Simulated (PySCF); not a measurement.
**Run report: C₂H₂F₂, geometry relaxation**

- system: C₂H₂F₂
- method: B3LYP/6-31G*, RKS (PySCF 2.14.0)

The geometry comes from this level: PBE0-D4/def2-TZVP symmetrised. Figures and captions count atoms from 1; the log counts them from 0 in places.

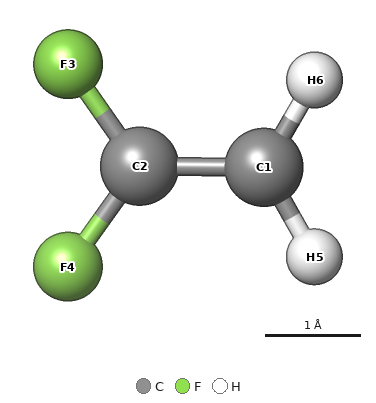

Fig. 1: The input geometry (ball-and-stick view, seen on its broad side; atoms are numbered from 1 in the order of the input).

Input (run.py)
```python
import numpy
from pyscf import gto, dft, symm
from pyscf.hessian import thermo
from pyscf.geomopt.geometric_solver import kernel as optimise

system = gto.Mole()
system.atom = 'start.xyz'
system.max_memory = 1860
system.verbose = 3
system.basis = '6-31g*'
system.spin = 0
system.charge = 0
system.build()

mf = dft.RKS(system, xc='b3lyp')
mf.conv_tol = 1e-10
mf.grids.level = 4
converged, mol_eq = optimise(mf, maxsteps=80)
print('converged:', converged)
print(mol_eq.tostring())

mf.reset(mol_eq)
system = mol_eq
mf.kernel()
energy = mf.e_tot
print('E = %.10f Eh' % energy)
hess = mf.Hessian().kernel()
modes = thermo.harmonic_analysis(system, hess)
print('frequencies (1/cm)', numpy.round(modes['freq_wavenumber'], 1))
symm.geom.TOLERANCE = 1e-3  # for the symmetry number
th = thermo.thermo(mf, modes['freq_au'], 298.15, 101325)
thermo.dump_thermo(system, th)
```

File start.xyz
```
6
C2H2F2
C     -0.244582     0.960145    -1.070844
C     -0.023682     0.094545    -0.106344
F     -0.585274     0.128595     1.079780
F      0.789919    -0.934234    -0.179970
H      0.270051     0.844754    -2.016389
H     -0.930708     1.772753    -0.916445
```

Run as:
```bash
OMP_NUM_THREADS=1 python run.py
```

The program's output
```
#|     Arguments passed to driver run_optimizer():      |#
customengine              <pyscf.geomopt.geometric_solver.PySCFEngine object>
maxiter                   80
----------------------------------------------------------
Custom engine selected.
Bonds will be generated from interatomic distances less than 1.20 times sum of covalent radii
18 internal coordinates being used (instead of 18 Cartesians)
Internal coordinate system (atoms numbered from 1):
Distance 1-2
Distance 1-5
Distance 1-6
Distance 2-3
Distance 2-4
Angle 2-1-6
Angle 5-1-6
Angle 1-2-4
Angle 3-2-4
Out-of-Plane 1-2-5-6
Out-of-Plane 2-1-3-4
Dihedral 5-1-2-3
Dihedral 5-1-2-4
Dihedral 6-1-2-3
Dihedral 6-1-2-4
Translation-X 1-6
Translation-Y 1-6
Translation-Z 1-6
Rotation-A 1-6
Rotation-B 1-6
Rotation-C 1-6
<class 'geometric.internal.Distance'> : 5
<class 'geometric.internal.Angle'> : 4
<class 'geometric.internal.OutOfPlane'> : 2
<class 'geometric.internal.Dihedral'> : 4
<class 'geometric.internal.TranslationX'> : 1
<class 'geometric.internal.TranslationY'> : 1
<class 'geometric.internal.TranslationZ'> : 1
<class 'geometric.internal.RotationA'> : 1
<class 'geometric.internal.RotationB'> : 1
<class 'geometric.internal.RotationC'> : 1
> ===== Optimization Info: ====
> Job type: Energy minimization
> Maximum number of optimization cycles: 80
> Initial / maximum trust radius (Angstrom): 0.100 / 0.300
> Convergence Criteria:
> Will converge when all 5 criteria are reached:
>  |Delta-E| < 1.00e-06
>  RMS-Grad  < 3.00e-04
>  Max-Grad  < 4.50e-04
>  RMS-Disp  < 1.20e-03
>  Max-Disp  < 1.80e-03
> === End Optimization Info ===

Geometry optimization cycle 1
Cartesian coordinates (Angstrom)
 Atom        New coordinates             dX        dY        dZ
   C  -0.244582   0.960145  -1.070844    0.000000  0.000000  0.000000
   C  -0.023682   0.094545  -0.106344    0.000000  0.000000  0.000000
   F  -0.585274   0.128595   1.079780    0.000000  0.000000 -0.000000
   F   0.789919  -0.934234  -0.179970    0.000000  0.000000  0.000000
   H   0.270051   0.844754  -2.016389    0.000000  0.000000  0.000000
   H  -0.930708   1.772753  -0.916445    0.000000  0.000000  0.000000

WARN: Mole.unit (angstrom) is changed to Bohr

converged SCF energy = -277.0549171534
--------------- RKS_Scanner gradients ---------------
         x                y                z
0 C    -0.0024643490    -0.0025627582     0.0097619244
1 C     0.0003364074    -0.0007884543     0.0005758950
2 F     0.0065240920    -0.0012400373    -0.0123659961
3 F    -0.0082582953     0.0095310403     0.0022655570
4 H     0.0010367190    -0.0011703477    -0.0003296782
5 H     0.0028151046    -0.0037597846     0.0000803326
----------------------------------------------
cycle 1: E = -277.054917153  dE = -277.055  norm(grad) = 0.0222444
Step    0 : Gradient = 9.081e-03/1.404e-02 (rms/max) Energy = -277.0549171534
Hessian Eigenvalues: 2.30000e-02 2.82076e-02 2.82760e-02 ... 6.32819e-01 6.35329e-01 6.37610e-01

Geometry optimization cycle 2
Cartesian coordinates (Angstrom)
 Atom        New coordinates             dX        dY        dZ
   C  -0.240226   0.957888  -1.076626    0.004356 -0.002257 -0.005782
   C  -0.021477   0.088650  -0.101065    0.002205 -0.005895  0.005279
   F  -0.594251   0.133188   1.092255   -0.008977  0.004593  0.012475
   F   0.799117  -0.947956  -0.176817    0.009198 -0.013722  0.003153
   H   0.264233   0.859354  -2.028007   -0.005818  0.014600 -0.011618
   H  -0.931017   1.774821  -0.919192   -0.000309  0.002068 -0.002747
converged SCF energy = -277.055358433703
--------------- RKS_Scanner gradients ---------------
         x                y                z
0 C     0.0003808627     0.0003838920    -0.0014874588
1 C     0.0003945601    -0.0028156056     0.0038469075
2 F     0.0001895483     0.0005616686    -0.0013642815
3 F    -0.0006610642     0.0011598121    -0.0004916048
4 H    -0.0003896154     0.0008047210    -0.0004899502
5 H     0.0000783797    -0.0000848476    -0.0000275387
----------------------------------------------
cycle 2: E = -277.055358434  dE = -0.00044128  norm(grad) = 0.00553868
Step    1 : Displace = 1.328e-02/1.973e-02 (rms/max) Trust = 1.000e-01 (=) Grad = 2.261e-03/4.784e-03 (rms/max) E (change) = -277.0553584337 (-4.413e-04) Quality = 0.934
Hessian Eigenvalues: 2.30000e-02 2.82076e-02 2.82760e-02 ... 5.58728e-01 6.36410e-01 6.89936e-01

Geometry optimization cycle 3
Cartesian coordinates (Angstrom)
 Atom        New coordinates             dX        dY        dZ
   C  -0.244495   0.962515  -1.074868   -0.004270  0.004627  0.001758
   C  -0.023627   0.092229  -0.102073   -0.002150  0.003579 -0.001008
   F  -0.590153   0.125305   1.096650    0.004099 -0.007883  0.004395
   F   0.799439  -0.944277  -0.183343    0.000322  0.003679 -0.006526
   H   0.269744   0.846536  -2.018626    0.005511 -0.012818  0.009381
   H  -0.934039   1.783011  -0.926298   -0.003023  0.008190 -0.007106
converged SCF energy = -277.055375121372
--------------- RKS_Scanner gradients ---------------
         x                y                z
0 C    -0.0001550540     0.0008687573    -0.0011168114
1 C     0.0004130876    -0.0006068484     0.0001040914
2 F     0.0000219924    -0.0002735683     0.0004022478
3 F    -0.0000574728     0.0000170843     0.0000892866
4 H     0.0001747547    -0.0005081342     0.0004644788
5 H    -0.0004098868     0.0005141520     0.0000472783
----------------------------------------------
cycle 3: E = -277.055375121  dE = -1.66877e-05  norm(grad) = 0.00193999
Step    2 : Displace = 1.020e-02/1.663e-02 (rms/max) Trust = 1.414e-01 (+) Grad = 7.920e-04/1.423e-03 (rms/max) E (change) = -277.0553751214 (-1.669e-05) Quality = 0.471
Hessian Eigenvalues: 2.30000e-02 2.82076e-02 2.82760e-02 ... 5.32451e-01 6.37647e-01 6.42614e-01

Geometry optimization cycle 4
Cartesian coordinates (Angstrom)
 Atom        New coordinates             dX        dY        dZ
   C  -0.242688   0.960330  -1.075143    0.001807 -0.002185 -0.000275
   C  -0.022697   0.091256  -0.102326    0.000930 -0.000973 -0.000253
   F  -0.591780   0.128785   1.094661   -0.001627  0.003480 -0.001989
   F   0.799541  -0.946004  -0.180393    0.000102 -0.001728  0.002950
   H   0.267572   0.851575  -2.022223   -0.002172  0.005039 -0.003597
   H  -0.932539   1.778875  -0.922698    0.001500 -0.004137  0.003600
converged SCF energy = -277.055384291511
--------------- RKS_Scanner gradients ---------------
         x                y                z
0 C    -0.0000028756     0.0000083721    -0.0000081696
1 C     0.0000108988    -0.0000656848     0.0000809226
2 F     0.0000081903     0.0000247998    -0.0000640934
3 F    -0.0000350298     0.0000647522    -0.0000399973
4 H     0.0000077012    -0.0000162333     0.0000098760
5 H     0.0000008224    -0.0000054035     0.0000099056
----------------------------------------------
cycle 4: E = -277.055384292  dE = -9.17014e-06  norm(grad) = 0.000153248
Step    3 : Displace = 4.390e-03/6.692e-03 (rms/max) Trust = 1.414e-01 (=) Grad = 6.256e-05/1.048e-04 (rms/max) E (change) = -277.0553842915 (-9.170e-06) Quality = 1.004
Hessian Eigenvalues: 2.30000e-02 2.82076e-02 2.82761e-02 ... 5.28731e-01 6.37657e-01 6.49513e-01

Geometry optimization cycle 5
Cartesian coordinates (Angstrom)
 Atom        New coordinates             dX        dY        dZ
   C  -0.242558   0.960185  -1.075102    0.000130 -0.000145  0.000041
   C  -0.022575   0.091177  -0.102207    0.000122 -0.000079  0.000119
   F  -0.591583   0.128570   1.094885    0.000197 -0.000214  0.000224
   F   0.799679  -0.946175  -0.180012    0.000138 -0.000171  0.000382
   H   0.267555   0.851667  -2.022295   -0.000016  0.000092 -0.000072
   H  -0.932446   1.778707  -0.922645    0.000093 -0.000167  0.000053
converged SCF energy = -277.055384305031
--------------- RKS_Scanner gradients ---------------
         x                y                z
0 C     0.0000185712    -0.0000057741    -0.0000320218
1 C    -0.0000256174     0.0000156746     0.0000265661
2 F     0.0000155551    -0.0000217482    -0.0000030495
3 F    -0.0000165647     0.0000146653     0.0000030606
4 H    -0.0000042667     0.0000096593    -0.0000076309
5 H     0.0000020750    -0.0000019501     0.0000015082
----------------------------------------------
cycle 5: E = -277.055384305  dE = -1.35194e-08  norm(grad) = 6.64418e-05
```

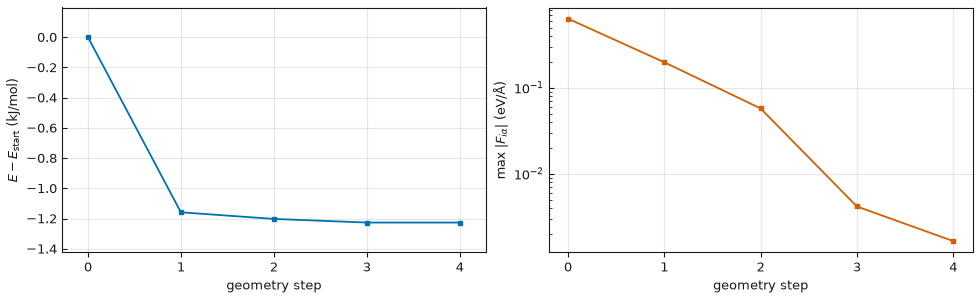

Fig. 2: Progress of the relaxation, step by step (steps are counted from 0).

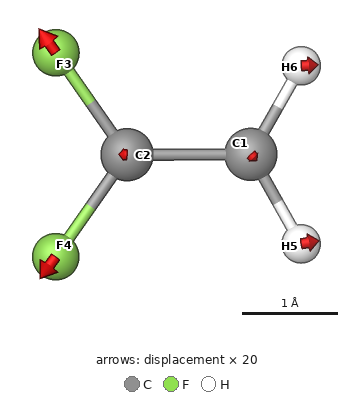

Fig. 3: The starting structure with the displacements as red arrows, magnified 20 times (ball-and-stick view, seen on its broad side). The two geometries are laid on each other by the best rigid fit. After 4 geometry steps the energy has fallen by 1.23 kJ/mol. Largest force component: 0.64 eV/Å at the start, 0.0016 eV/Å at the end. The largest move after the best rigid fit is that of F3, 0.016 Å. By element the largest moves are F 0.016 Å, H 0.010 Å, C 0.005 Å. Among the contacts that change: C2–F3 1.313 → 1.326 Å, C1–C2 1.315 → 1.323 Å, C1–H6 1.075 → 1.081 Å. (Atoms are counted from 1 in the order of the input.)

```
Step    4 : Displace = 1.810e-04/3.031e-04 (rms/max) Trust = 2.000e-01 (+) Grad = 2.712e-05/4.010e-05 (rms/max) E (change) = -277.0553843050 (-1.352e-08) Quality = 0.400
Hessian Eigenvalues: 2.30000e-02 2.82076e-02 2.82761e-02 ... 5.28731e-01 6.37657e-01 6.49513e-01
Converged! =D

converged: True
C          -0.24255843        0.96018536       -1.07510240
C          -0.02257453        0.09117694       -0.10220681
F          -0.59158323        0.12857047        1.09488500
F           0.79967864       -0.94617510       -0.18001168
H           0.26755536        0.85166657       -2.02229491
H          -0.93244566        1.77870706       -0.92264454
converged SCF energy = -277.055384305051
E = -277.0553843051 Eh
frequencies (1/cm) [ 437.6  542.1  630.4  725.6  816.9  948.5  972.7 1353.8 1435.  1799.7
 3225.4 3320.8]
temperature 298.1500 [K]
pressure 101325.00 [Pa]
Rotational constants [GHz] 10.85272 10.38052 5.30568
Symmetry number 1
Zero-point energy (ZPE) 0.03693 [Eh]   96948.371 [J/mol]
                           tot       elec      trans        rot        vib
Entropy [J/mol/K]       270.776      0.000    160.621     99.584     10.571
Cv [J/mol/K]             50.072      0.000     12.472     12.472     25.128
Cp [J/mol/K]             58.386      0.000     20.786     12.472     25.128
Internal energy [J/mol]                      3718.434   3718.434  99291.434
Internal energy [Eh]   -277.01473  -277.05538
Enthalpy [J/mol]                             6197.391   3718.434  99291.434
Enthalpy [Eh]          -277.01379
Gibbs free energy [J/mol]                  -41691.732 -25972.681  96139.731
Gibbs free energy [Eh] -277.04454
```

Trajectory as extended XYZ (Å, eV, eV/Å), 5 frames, from step=0 to step=4
```
6
Properties=species:S:1:pos:R:3:forces:R:3 step=0 energy=-7539.04836
C    -0.2446    0.9601   -1.0708    0.1267   0.1318  -0.5020
C    -0.0237    0.0945   -0.1063   -0.0173   0.0405  -0.0296
F    -0.5853    0.1286    1.0798   -0.3355   0.0638   0.6359
F     0.7899   -0.9342   -0.1800    0.4247  -0.4901  -0.1165
H     0.2701    0.8448   -2.0164   -0.0533   0.0602   0.0170
H    -0.9307    1.7728   -0.9164   -0.1448   0.1933  -0.0041
6
Properties=species:S:1:pos:R:3:forces:R:3 step=1 energy=-7539.06037
C    -0.2402    0.9579   -1.0766   -0.0196  -0.0197   0.0765
C    -0.0215    0.0887   -0.1011   -0.0203   0.1448  -0.1978
F    -0.5943    0.1332    1.0923   -0.0097  -0.0289   0.0702
F     0.7991   -0.9480   -0.1768    0.0340  -0.0596   0.0253
H     0.2642    0.8594   -2.0280    0.0200  -0.0414   0.0252
H    -0.9310    1.7748   -0.9192   -0.0040   0.0044   0.0014
6
Properties=species:S:1:pos:R:3:forces:R:3 step=2 energy=-7539.06082
C    -0.2445    0.9625   -1.0749    0.0080  -0.0447   0.0574
C    -0.0236    0.0922   -0.1021   -0.0212   0.0312  -0.0054
F    -0.5902    0.1253    1.0966   -0.0011   0.0141  -0.0207
F     0.7994   -0.9443   -0.1833    0.0030  -0.0009  -0.0046
H     0.2697    0.8465   -2.0186   -0.0090   0.0261  -0.0239
H    -0.9340    1.7830   -0.9263    0.0211  -0.0264  -0.0024
6
Properties=species:S:1:pos:R:3:forces:R:3 step=3 energy=-7539.06107
C    -0.2427    0.9603   -1.0751    0.0001  -0.0004   0.0004
C    -0.0227    0.0913   -0.1023   -0.0006   0.0034  -0.0042
F    -0.5918    0.1288    1.0947   -0.0004  -0.0013   0.0033
F     0.7995   -0.9460   -0.1804    0.0018  -0.0033   0.0021
H     0.2676    0.8516   -2.0222   -0.0004   0.0008  -0.0005
H    -0.9325    1.7789   -0.9227    0.0000   0.0003  -0.0005
6
Properties=species:S:1:pos:R:3:forces:R:3 step=4 energy=-7539.06107
C    -0.2426    0.9602   -1.0751   -0.0010   0.0003   0.0016
C    -0.0226    0.0912   -0.1022    0.0013  -0.0008  -0.0014
F    -0.5916    0.1286    1.0949   -0.0008   0.0011   0.0002
F     0.7997   -0.9462   -0.1800    0.0009  -0.0008  -0.0002
H     0.2676    0.8517   -2.0223    0.0002  -0.0005   0.0004
H    -0.9324    1.7787   -0.9226   -0.0001   0.0001  -0.0001
```

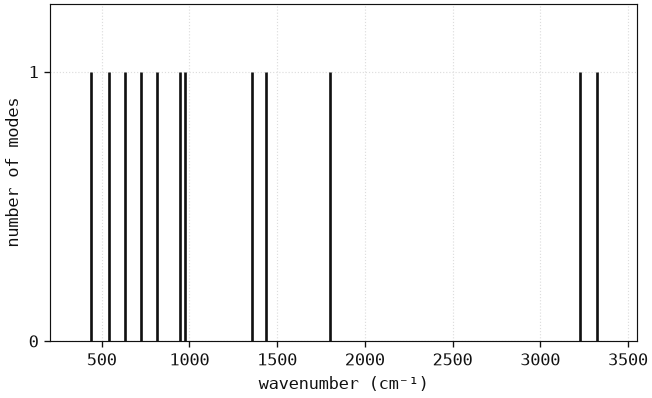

Fig. 4: Harmonic vibrational wavenumbers from the force constants; neighbouring modes closer than 13 cm⁻¹ are counted in one stick. 12 modes from 438 to 3321 cm⁻¹, none imaginary.

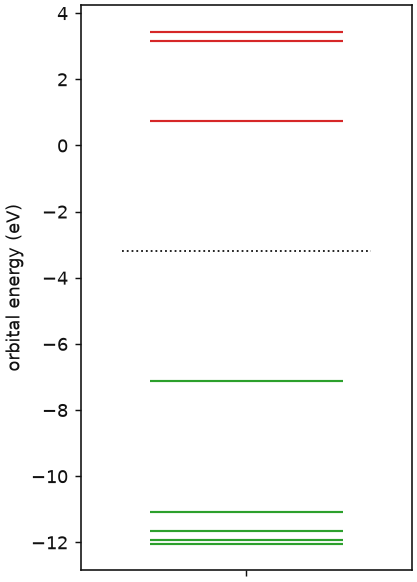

Fig. 5: Orbital energies near the frontier; the dotted line parts filled from empty levels, and levels within 0.02 eV of each other stand side by side. Highest filled −7.13 eV, lowest empty 0.75 eV, 7.88 eV apart.

Summary

| quantity | value |
| --- | --- |
| outcome | converged |
| total energy | −277.055384 hartree |
| basis functions | 60 |
| HOMO | −7.13 eV |
| LUMO | 0.75 eV |
| zero-point energy | 0.036926 hartree |
| dipole moment | 1.03 D |
| wavenumbers, lowest and highest | 438 and 3321 cm⁻¹ |
| hardware | 1 thread of Intel Xeon @ 2.50GHz (Skylake/Cascade Lake), 189 GiB of memory available, shared host |
| wall time | 3.7 min |
| peak memory | 0.87 GiB |
